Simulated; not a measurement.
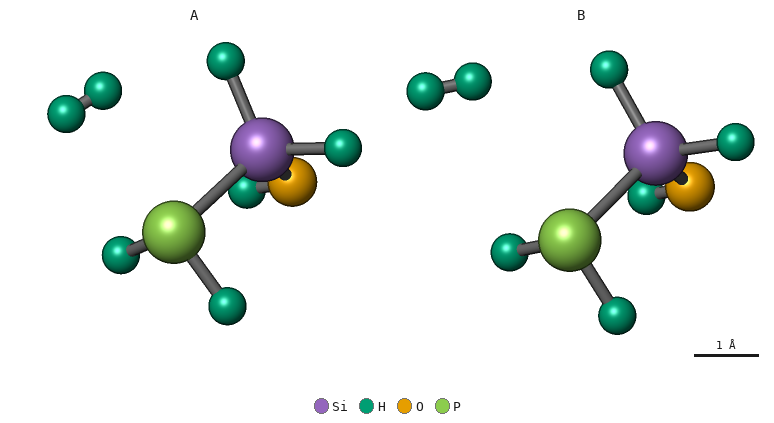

Two geometries of SiPH$_{7}$O, drawn at one scale. One is the start of a relaxation, the other its converged end. The picture is a ball-and-stick view, seen at a tilt.

Computed with an electronic-structure code, RKS LDA/6-31G*. (no spin polarisation; force threshold 0.03 eV/Å; at most 50 steps)

**Which geometry has the lower energy?**

Structure B is the relaxed one. The run prepares an end point of a later path (reaction) calculation, from a guessed geometry. The energy falls by 0.151 eV in 7 accepted moves (8 points after the start). The largest force component goes from 1.5 to 0.018 eV/Å. The line search rejected the trial step at point 3 of the run. An H atom moves most after the best rigid fit: 0.57 Å. By element the largest moves are H 0.57 Å, P 0.19 Å, O 0.18 Å, Si 0.12 Å. Among the contacts that change: P–Si 2.201 → 2.247 Å, H–H 0.721 → 0.768 Å. Bond angles that change, for instance: H–Si–P 108.5° → 105.7°.

Run time: the LDA/6-31G* relaxation behind this (10 atoms in its input) took 17 s on one thread of Arm Neoverse V1, with a peak memory of 0.13 GiB. The host was shared, and the program was a development build.
